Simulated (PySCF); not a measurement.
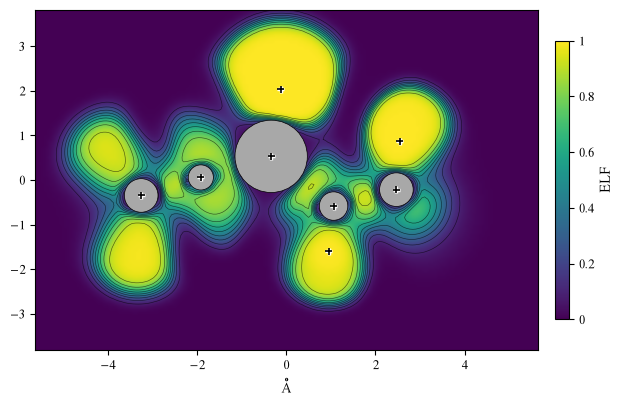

The electron localisation function on a plane through atoms (crosses mark nuclei in the plane; grey discs cover the cores).

Theory: PBE0/pcSseg-1, SCF density, gas phase, non-relativistic in PySCF 2.14.0.

Candidates:
A. C$_{5}$H$_{3}$F$_{3}$P$_{2}$ (SMILES FC(F)(F)c1ccpcp1)
B. C$_{6}$H$_{8}$O$_{2}$S (SMILES CS(=O)(=O)C1=CCC=C1)
C. C$_{2}$H$_{8}$AlNO (SMILES C[NH][AlH][O]C)

Question: Which candidate gave the map?

Answer: Candidate C: C$_{2}$H$_{8}$AlNO on the plane of atoms C1, N2 and Al3, which holds C, N, Al, O and H. C–O (1.40 Å): the ELF peaks at about 0.90 between the atoms, as expected for a shared but strongly polarised pair. C–N (1.46 Å): the ELF peaks at about 0.90 between the atoms (a shared electron pair).

Timing: 3 timed runs behind this (PBE0/pcSseg-1 NMR shielding; inputs of 13 to 17 atoms) took 14 to 42 s of wall time each, on one thread of Arm Neoverse V1. The hosts were shared, so the times are rough.
